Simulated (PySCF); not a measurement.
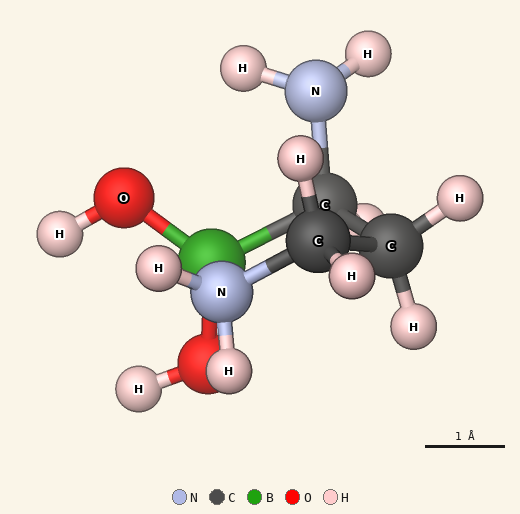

**Figure 1.** The structure as given in the input (ball-and-stick view, seen at a tilt). Bond lengths as drawn: B–C 1.63 Å, B–O 1.40 Å, C–C 1.52 to 1.54 Å, C–H 1.09 to 1.10 Å, C–N 1.46 to 1.47 Å, H–N 1.01 Å and H–O 0.96 Å.

**Excited-state calculation of C$_{3}$H$_{11}$BN$_{2}$O$_{2}$**

The run: excited-state calculation of C$_{3}$H$_{11}$BN$_{2}$O$_{2}$. Method and program: TDDFT OPBE/def2-SVPD, vertical, gas phase, core orbitals frozen in the response (PySCF 2.14.0).

The geometry comes from this level: GFN2-xTB. It belongs to a series of runs on one base structure; here: OPBE/def2-SVPD; 12 states.

Input
```
{"job": {"kind": "uv", "xc": "OPBE", "basis": "def2-SVPD", "nstates": 12, "ntriplets": 2, "tda": false}, "charge": 0, "multiplicity": 1}
N      0.961300    -1.123553     0.298959
C      1.605655     0.185361     0.355627
C      0.907559     1.036742    -0.695988
C     -0.591632     0.862285    -0.404015
N     -0.909888     1.640538     0.799691
B     -0.850718    -0.732345    -0.187573
O     -0.980660    -1.484576    -1.364341
O     -1.590154    -1.089417     0.943820
H      1.304735    -1.671900    -0.481978
H      1.045803    -1.643795     1.163839
H      1.397254     0.622129     1.332062
H      2.688705     0.121237     0.200687
H      1.209692     2.079694    -0.615903
H      1.131070     0.665026    -1.695778
H     -1.160864     1.216322    -1.274189
H     -1.583972     1.130393     1.357196
H     -1.316784     2.536564     0.555855
H     -1.369811    -2.349460    -1.234792
H     -1.907094    -1.991993     0.939361
```

The first line tells a small driver script what to run in PySCF; the rest is the geometry in Å.

Launched with:
```bash
OMP_NUM_THREADS=1 python <driver script> task.json out
```

The program's output
```
coarse grid: 15464 points
cycle   1  E = -405.1005046399  dE =  8.143e-01  |g| = 1.069e+00  |ddm| = 7.865e+00
cycle   2  E = -404.1924268580  dE =  9.081e-01  |g| = 2.271e+00  |ddm| = 1.500e+01
cycle   3  E = -405.3469778805  dE = -1.155e+00  |g| = 1.257e-01  |ddm| = 1.319e+01
cycle   4  E = -405.3476587743  dE = -6.809e-04  |g| = 1.187e-01  |ddm| = 7.188e-01
cycle   5  E = -405.3509500448  dE = -3.291e-03  |g| = 2.236e-02  |ddm| = 3.522e-01
cycle   6  E = -405.3510492578  dE = -9.921e-05  |g| = 8.408e-03  |ddm| = 7.170e-02
cycle   7  E = -405.3510637037  dE = -1.445e-05  |g| = 2.374e-03  |ddm| = 2.345e-02
cycle   8  E = -405.3510647250  dE = -1.021e-06  |g| = 1.016e-03  |ddm| = 5.899e-03
final grid: 148328 points
cycle   9  E = -405.3961699006  dE = -9.199e-05  |g| = 2.581e-02  |ddm| = 5.675e-01
cycle  10  E = -405.3958647972  dE =  3.051e-04  |g| = 4.695e-02  |ddm| = 9.895e-02
cycle  11  E = -405.3962996234  dE = -4.348e-04  |g| = 2.614e-03  |ddm| = 6.275e-02
cycle  12  E = -405.3963012021  dE = -1.579e-06  |g| = 7.120e-04  |ddm| = 5.585e-03
cycle  13  E = -405.3963013015  dE = -9.938e-08  |g| = 2.112e-04  |ddm| = 1.663e-03
cycle  14  E = -405.3963013106  dE = -9.060e-09  |g| = 6.907e-05  |ddm| = 5.001e-04
cycle  15  E = -405.3963013115  dE = -9.321e-10  |g| = 2.503e-05  |ddm| = 2.071e-04
```

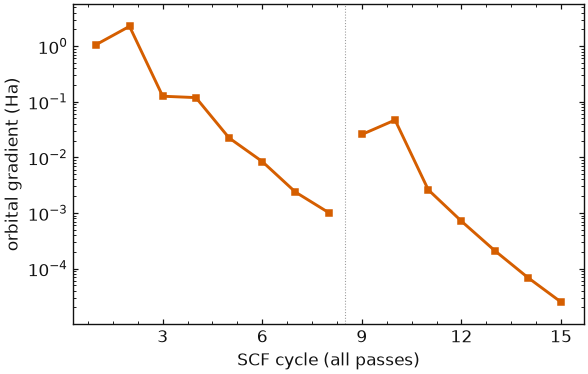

**Figure 2.** Convergence of the self-consistent field: orbital gradient against the SCF cycle. The dotted line marks the change from a coarse to the final integration grid. The first 8 cycles use a coarse grid, the final grid takes over at cycle 9, and the field converges after 15 cycles in all.

```
converged SCF energy = -405.3963013115

Static polarisability (au): isotropic 78.164, principal 71.983 79.537 82.973

Singlet excitations
state   eV       nm        f      main configurations
  1   4.0275    307.8   0.00220   H->L 1.00
  2   4.9284    251.6   0.00207   H->L+1 1.00
  3   5.1256    241.9   0.02773   H-1->L 1.00
  4   5.4610    227.0   0.01037   H->L+2 0.97
  5   5.5478    223.5   0.01181   H->L+3 0.97
  6   5.9068    209.9   0.00272   H-2->L 1.00
  7   5.9880    207.1   0.00078   H->L+4 0.99
  8   6.0014    206.6   0.00247   H-1->L+1 0.99
  9   6.1222    202.5   0.00100   H->L+5 1.00
 10   6.2580    198.1   0.01747   H-3->L 0.99
 11   6.3643    194.8   0.00341   H->L+6 0.99
 12   6.5212    190.1   0.00276   H-1->L+2 0.96

Triplet excitations (Tamm-Dancoff, eV): 4.0091 4.8958
```

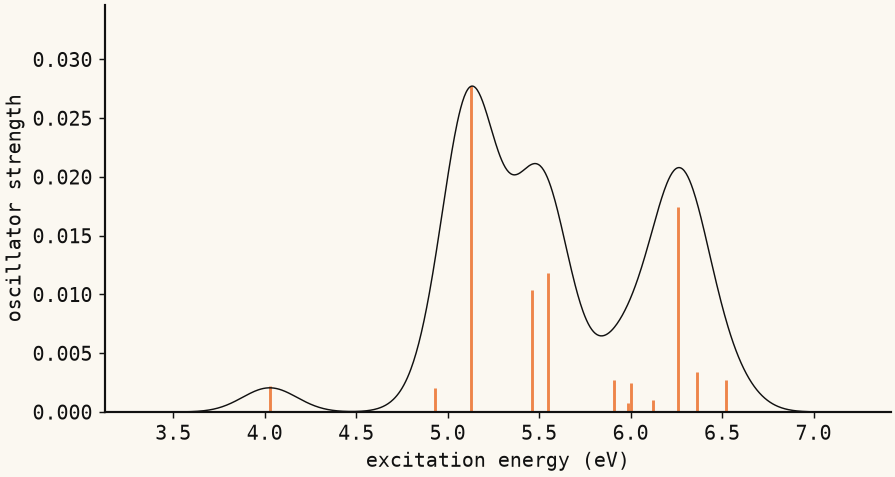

**Figure 3.** Computed excitations as sticks (degenerate states added up, dark ones marked on the axis), with a Gaussian envelope of 0.35 eV full width at half maximum, scaled to the tallest. Of the 12 states the lowest lies at 4.03 eV (f = 0.002); the strongest line is at 5.13 eV, or 242 nm (f = 0.028).

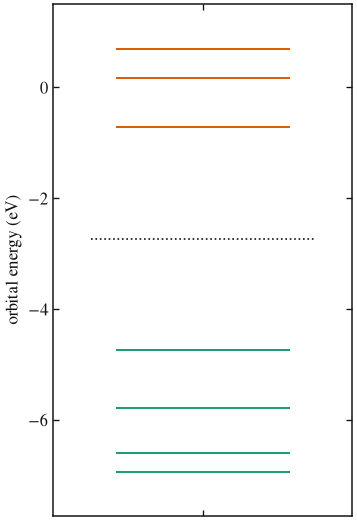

**Figure 4.** Orbital energies near the frontier; the dotted line parts filled from empty levels, and levels within 0.02 eV of each other stand side by side. Highest filled −4.74 eV, lowest empty −0.72 eV, 4.02 eV apart.

Results in brief

- outcome: converged
- total energy: −405.396301 hartree
- HOMO: −4.74 eV
- LUMO: −0.72 eV
- dipole moment: 3.17 D
- mean polarisability: 78.16 a.u.
- lowest singlet excitation: 4.03 eV
- hardware: 1 CPU thread, shared host
- wall time: 1.7 min
- peak memory: 0.86 GiB

Remarks

Settings noted for this run: OPBE/def2-SVPD; 12 states.

Hardware used: one thread of Arm Neoverse N1. The machine was shared with other jobs.
